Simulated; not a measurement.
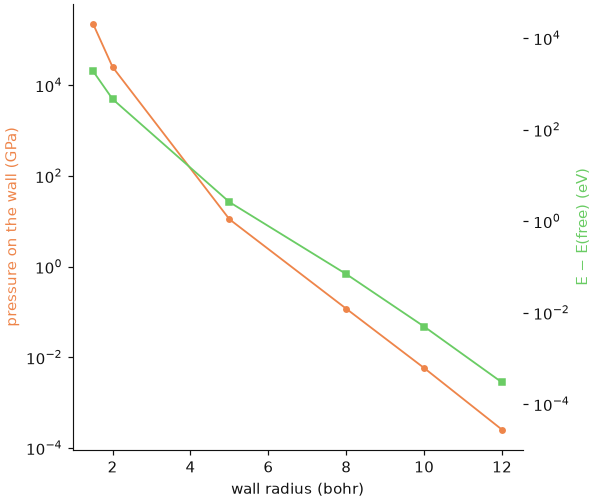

Fm⁺ (Z = 100, 99 electrons); electrons: [Rn] 5f12 7s1. It is put inside a hard spherical wall of varying radius. The calculation used the in-house radial solver at this level: scalar-relativistic Kohn-Sham, r2SCAN, spin-unpolarised, spherical densities, finite nucleus. The plot shows the pressure on the wall (left axis) and the energy above the free species (right axis).

**How do pressure and energy grow as the wall closes in?**

The pressure grows from 0.00025 GPa at 12 bohr through 0.12 GPa at 8 bohr to 230000 GPa at 1.5 bohr, and the energy above the free species from 0.000299 eV through 0.0699 eV to 1906 eV. The pressure is −dE/dV with V = 4πR³/3.

Time and hardware: 8 timed runs behind this needed 0.17 to 0.37 s of wall time each (median 0.21 s), on one thread (processor not recorded).
